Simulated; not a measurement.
# Geometry relaxation of TiNH3Cl3F (part 1 of 2)

System: TiNH3Cl3F.
Method: RKS B3LYP-D4/def2-SVP.

The input holds or restrains some coordinates. It belongs to a series of runs on one base structure; here: pulled along the bonds that form and break, towards end A. Figures and captions count atoms from 1; the log counts them from 0 in places.

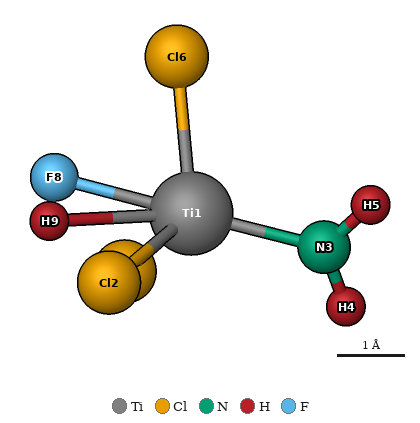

**Figure 1.** The starting structure (ball-and-stick view, seen at a tilt; atoms are numbered from 1 in the order of the input). Sticks mark near contacts. Bond lengths as drawn: Cl–Ti 2.37 to 2.72 Å, F–Ti 2.13 Å, H–N 1.06 Å, H–Ti 2.37 Å and N–Ti 2.06 Å.

## Results in brief

```csv
quantity,value
outcome,converged under the restraints of the input
total energy,−64929.5417 eV
mean-field energy,−64929.0548 eV
"largest force (length of the vector) at the end, held atoms and coordinates included",1.089 eV/Å
hardware,"4 threads of Arm Neoverse V1, 24 GiB of memory available, shared host"
wall time,31 s (CPU time 1.9 min)
peak memory,0.38 GiB
```

## Input
```yaml
crystal:
  periodic: [false, false, false]
  atoms:
    - { symbol: Ti, position_ang: [0.0, 0.0, 0.0] }
    - { symbol: Cl, position_ang: [0.0, 0.0, 2.72] }
    - { symbol: "N", position_ang: [1.9426, 0.0, -0.686] }
    - { symbol: H, position_ang: [2.4408, -0.918, -0.8667] }
    - { symbol: H, position_ang: [2.4438, 0.918, -0.8582] }
    - { symbol: Cl, position_ang: [-1.1163, 1.9339, -0.7892] }
    - { symbol: Cl, position_ang: [-1.1163, -1.9339, -0.7892] }
    - { symbol: F, position_ang: [-2.0213, 0.0, 0.6716] }
    - { symbol: H, position_ang: [-1.4923, 0.0, 1.8444] }
basis:
  gaussian: { orbitals: def2-SVP }
hamiltonian:
  xc: b3lyp
  dispersion: d4
relax:
  f_tol: 0.15
  max_steps: 25
  restrain:
    - { distance: [0, 7], at: 3.03, k: 30.0 }
    - { distance: [8, 1], at: 2.57, k: 30.0 }
    - { distance: [0, 1], at: 2.37, k: 30.0 }
    - { distance: [8, 7], at: 0.92, k: 30.0 }
output:
  orbitals: {}
```

Launch command:
```bash
dft run input.yaml --threads 4 --pin off --max-ram 5120MiB --backend cpu --events-out ev --progress --plain --runs-dir out
```

## The program's output
```
The last accepted step is kept in [file] (removed where the run ends without a failure and the disk answers)
Engine: dft, aarch64-unknown-linux-gnu
Functional definition: B3LYP
  parameter a0 = 0.2
  parameter ax = 0.72
  parameter ac = 0.81
  exchange = (1 - a0 - ax)*slater_x + ax*b88_x + a0*exact_x
  correlation = (1 - ac)*vwn_rpa_c + ac*lyp_c
1379 factors; integrals over basis functions are off by at most 3.9e-4 eV
mean field evaluation 1: about -64910.8227 eV, gradient 7.8e1 eV
mean field evaluation 2: about -64357.7484 eV, gradient 4.2e2 eV
mean field evaluation 4: about -64904.8122 eV, gradient 1.0e2 eV
mean field evaluation 8: about -64926.3225 eV, gradient 2.1e-1 eV
mean field -64926.32270395 eV, -2385.9983507282 hartree, gradient 1.1e-5 eV, S^2 0.000000; 0 other end points of the search recorded, 0 dependent functions left out
the calculation of the forces begins
reference -64926.32308094 eV, -2385.9983645822 hartree; 46, 46 occupied and 82, 82 virtual orbitals, 1379 factors
relax step   1: F+E_penalty+E_count = -64926.77177550 eV  Δ(F+E_penalty+E_count) = +0.000e0 eV  max|allowed force component| = 3.847e0 eV/Å  E_restraint = 26.58318435 eV  max|allowed force component, restraints' pulls added| = 2.665e1 eV/Å  Δτ_max = 0.0000 Å  (55 SCF iters, accepted)
  distance Ti 0 - F 7 = 2.1300 Å
  distance H 8 - Cl 1 = 1.7302 Å
  distance Ti 0 - Cl 1 = 2.7200 Å
  distance H 8 - F 7 = 1.2866 Å
these checks for a lower state are left out or cut short: starts, cluster_reference, orbital_swaps, neighbouring_geometries, increment
1379 factors; integrals over basis functions are off by at most 7.4e-4 eV
mean field evaluation 16: about -64927.0197 eV, gradient 1.7e-1 eV
mean field -64927.01983265 eV, -2386.0239697350 hartree, gradient 1.8e-5 eV, S^2 0.000000; 0 other end points of the search recorded, 0 dependent functions left out
the calculation of the forces begins
reference -64927.02020736 eV, -2386.0239835056 hartree; 46, 46 occupied and 82, 82 virtual orbitals, 1379 factors
relax step   2: F+E_penalty+E_count = -64927.47229569 eV  Δ(F+E_penalty+E_count) = -7.005e-1 eV  max|allowed force component| = 3.972e0 eV/Å  E_restraint = 11.46858148 eV  max|allowed force component, restraints' pulls added| = 1.859e1 eV/Å  Δτ_max = 0.1948 Å  (44 SCF iters, accepted)
  distance Ti 0 - F 7 = 2.4262 Å
  distance H 8 - Cl 1 = 2.0275 Å
  distance Ti 0 - Cl 1 = 2.6481 Å
  distance H 8 - F 7 = 1.0884 Å
these checks for a lower state are left out or cut short: starts, cluster_reference, orbital_swaps, neighbouring_geometries, increment
1379 factors; integrals over basis functions are off by at most 1.0e-3 eV
mean field -64927.44438033 eV, -2386.0395715746 hartree, gradient 2.2e-5 eV, S^2 0.000000; 0 other end points of the search recorded, 0 dependent functions left out
the calculation of the forces begins
reference -64927.44475133 eV, -2386.0395852088 hartree; 46, 46 occupied and 82, 82 virtual orbitals, 1379 factors
relax step   3: F+E_penalty+E_count = -64927.90300519 eV  Δ(F+E_penalty+E_count) = -4.307e-1 eV  max|allowed force component| = 3.741e0 eV/Å  E_restraint = 3.18916067 eV  max|allowed force component, restraints' pulls added| = 1.039e1 eV/Å  Δτ_max = 0.1947 Å  (42 SCF iters, accepted)
  distance Ti 0 - F 7 = 2.6901 Å
  distance H 8 - Cl 1 = 2.3123 Å
  distance Ti 0 - Cl 1 = 2.5450 Å
  distance H 8 - F 7 = 0.9146 Å
these checks for a lower state are left out or cut short: starts, cluster_reference, orbital_swaps, neighbouring_geometries, increment
1379 factors; integrals over basis functions are off by at most 1.0e-3 eV
mean field evaluation 32: about -64928.1655 eV, gradient 1.6e-3 eV
mean field -64928.16545384 eV, -2386.0660705373 hartree, gradient 2.0e-5 eV, S^2 0.000000; 0 other end points of the search recorded, 0 dependent functions left out
the calculation of the forces begins
reference -64928.16582499 eV, -2386.0660841769 hartree; 46, 46 occupied and 82, 82 virtual orbitals, 1379 factors
relax step   4: F+E_penalty+E_count = -64928.63907790 eV  Δ(F+E_penalty+E_count) = -7.361e-1 eV  max|allowed force component| = 3.372e0 eV/Å  E_restraint = 0.35016895 eV  max|allowed force component, restraints' pulls added| = 5.193e0 eV/Å  Δτ_max = 0.1948 Å  (36 SCF iters, accepted)
  distance Ti 0 - F 7 = 2.9018 Å
  distance H 8 - Cl 1 = 2.4994 Å
  distance Ti 0 - Cl 1 = 2.4082 Å
  distance H 8 - F 7 = 0.8987 Å
these checks for a lower state are left out or cut short: starts, cluster_reference, orbital_swaps, neighbouring_geometries, increment
1379 factors; integrals over basis functions are off by at most 1.0e-3 eV
mean field -64928.91984803 eV, -2386.0937940127 hartree, gradient 1.5e-5 eV, S^2 0.000000; 0 other end points of the search recorded, 0 dependent functions left out
the calculation of the forces begins
reference -64928.92021731 eV, -2386.0938075834 hartree; 46, 46 occupied and 82, 82 virtual orbitals, 1379 factors
relax step   5: F+E_penalty+E_count = -64929.41859255 eV  Δ(F+E_penalty+E_count) = -7.795e-1 eV  max|allowed force component| = 1.551e0 eV/Å  E_restraint = 0.01990659 eV  max|allowed force component, restraints' pulls added| = 1.015e0 eV/Å  Δτ_max = 0.1930 Å  (40 SCF iters, accepted)
  distance Ti 0 - F 7 = 3.0272 Å
  distance H 8 - Cl 1 = 2.5859 Å
  distance Ti 0 - Cl 1 = 2.3375 Å
  distance H 8 - F 7 = 0.9175 Å
these checks for a lower state are left out or cut short: starts, cluster_reference, orbital_swaps, neighbouring_geometries, increment
1380 factors; integrals over basis functions are off by at most 1.0e-3 eV
mean field -64929.02158800 eV, -2386.0975328876 hartree, gradient 1.5e-5 eV, S^2 0.000000; 0 other end points of the search recorded, 0 dependent functions left out
the calculation of the forces begins
reference -64929.02195827 eV, -2386.0975464948 hartree; 46, 46 occupied and 82, 82 virtual orbitals, 1380 factors
relax step   6: F+E_penalty+E_count = -64929.51397018 eV  Δ(F+E_penalty+E_count) = -9.538e-2 eV  max|allowed force component| = 1.286e0 eV/Å  E_restraint = 0.01806597 eV  max|allowed force component, restraints' pulls added| = 5.725e-1 eV/Å  Δτ_max = 0.1605 Å  (35 SCF iters, accepted)
  distance Ti 0 - F 7 = 3.0258 Å
  distance H 8 - Cl 1 = 2.5790 Å
  distance Ti 0 - Cl 1 = 2.3369 Å
  distance H 8 - F 7 = 0.9229 Å
these checks for a lower state are left out or cut short: starts, cluster_reference, orbital_swaps, neighbouring_geometries, increment
1380 factors; integrals over basis functions are off by at most 1.0e-3 eV
mean field -64929.04363652 eV, -2386.0983431556 hartree, gradient 2.4e-5 eV, S^2 0.000000; 0 other end points of the search recorded, 0 dependent functions left out
the calculation of the forces begins
reference -64929.04400807 eV, -2386.0983568097 hartree; 46, 46 occupied and 82, 82 virtual orbitals, 1380 factors
relax step   7: F+E_penalty+E_count = -64929.52919047 eV  Δ(F+E_penalty+E_count) = -1.522e-2 eV  max|allowed force component| = 1.096e0 eV/Å  E_restraint = 0.02210009 eV  max|allowed force component, restraints' pulls added| = 7.575e-1 eV/Å  Δτ_max = 0.0849 Å  (36 SCF iters, accepted)
  distance Ti 0 - F 7 = 3.0180 Å
  distance H 8 - Cl 1 = 2.5603 Å
  distance Ti 0 - Cl 1 = 2.3389 Å
  distance H 8 - F 7 = 0.9365 Å
these checks for a lower state are left out or cut short: starts, cluster_reference, orbital_swaps, neighbouring_geometries, increment
1380 factors; integrals over basis functions are off by at most 1.0e-3 eV
mean field evaluation 64: about -64929.0545 eV, gradient 1.4e-5 eV
mean field -64929.05445220 eV, -2386.0987406244 hartree, gradient 1.4e-5 eV, S^2 0.000000; 0 other end points of the search recorded, 0 dependent functions left out
the calculation of the forces begins
reference -64929.05482352 eV, -2386.0987542702 hartree; 46, 46 occupied and 82, 82 virtual orbitals, 1380 factors
relax step   8: F+E_penalty+E_count = -64929.54134660 eV  Δ(F+E_penalty+E_count) = -1.216e-2 eV  max|allowed force component| = 1.086e0 eV/Å  E_restraint = 0.01947877 eV  max|allowed force component, restraints' pulls added| = 7.830e-2 eV/Å  Δτ_max = 0.0605 Å  (36 SCF iters, accepted)
```

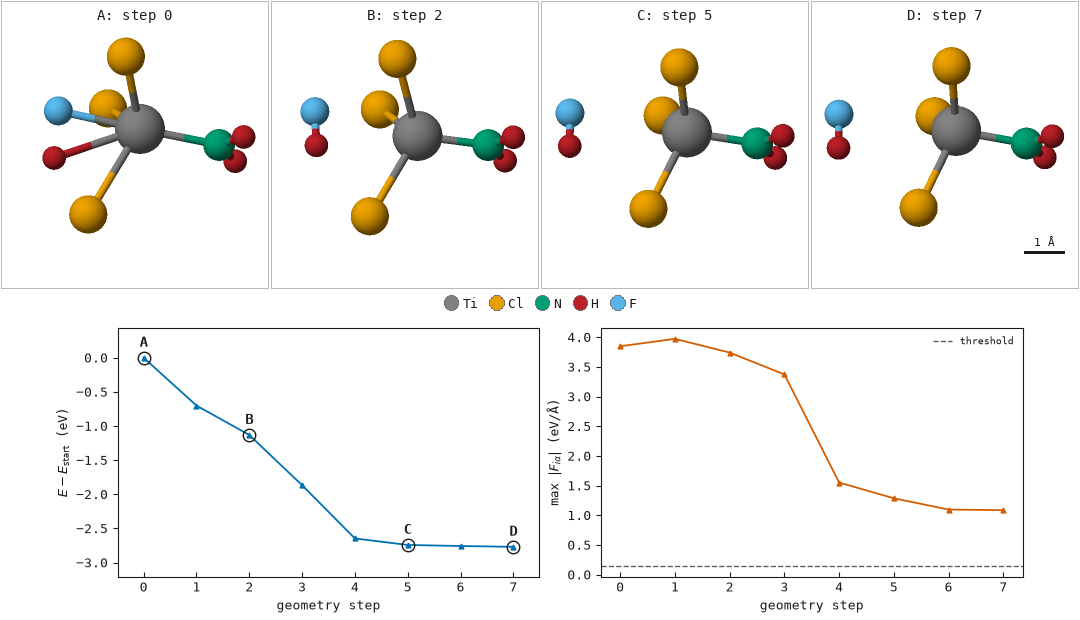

**Figure 2.** Frames of the restrained relaxation (ball-and-stick view, seen at a tilt) above the curves, on which the letters mark them (the first geometry is step 0 here and step 1 in the log).

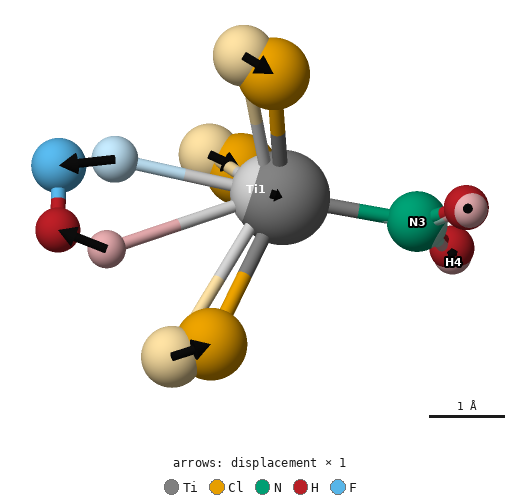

**Figure 3.** Start (faint) and end (solid) with the displacements as black arrows, at true length (ball-and-stick view, seen at a tilt). The two geometries are laid on each other by the best rigid fit. Over 7 geometry steps the energy falls by 2.770 eV. The largest force component goes from 3.8 to 1.1 eV/Å. The largest move after the best rigid fit is that of F8, 0.76 Å. Largest moves by element: F 0.76 Å, H 0.70 Å, Cl 0.56 Å, Ti 0.17 Å, N 0.07 Å. Among the contacts that change: Ti1–F8 2.130 → 3.023 Å, Ti1–H9 2.373 → 3.080 Å, Ti1–Cl2 2.720 → 2.336 Å, F8–H9 1.287 → 0.927 Å. New bonds form: F8–H9 (1.29 → 0.93 Å). Bonds break: Ti1–F8 (2.13 → 3.02 Å). Among the angles that change: Cl6–Ti1–Cl7 109.5° → 118.6°, H4–N3–H5 120.0° → 112.2°, N3–Ti1–Cl6 109.5° → 103.0°. (Atoms are counted from 1 in the order of the input.)
